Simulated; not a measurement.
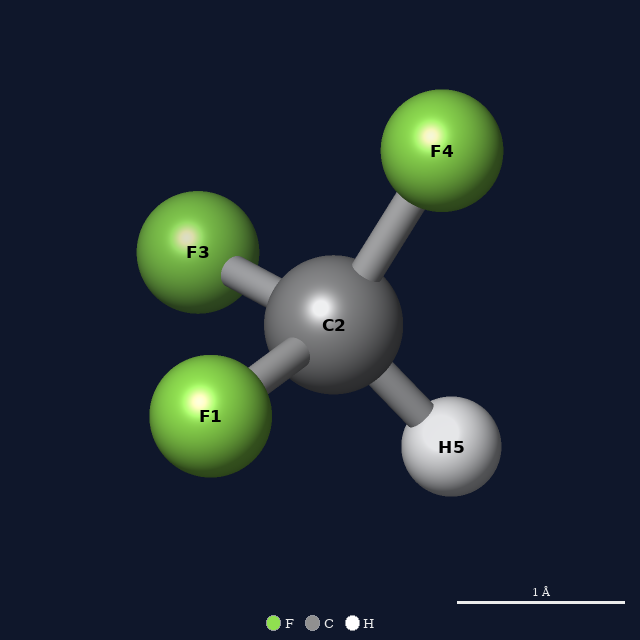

The atoms are numbered. Computed geometry: PBE0-D4/def2-TZVP optimisation.

Question: What is the geometry at C2?

Answer: C2 has 4 neighbours (F1 at 1.33, F3 at 1.33, F4 at 1.33, H5 at 1.09 Å); the arrangement is tetrahedral.

Timing: a run of the PBE0-D4/def2-TZVP relaxation behind this (5 atoms in its input) took 3.8 s of wall time on 4 threads of Arm Neoverse V2. The host was shared with other jobs. The program was a development build.
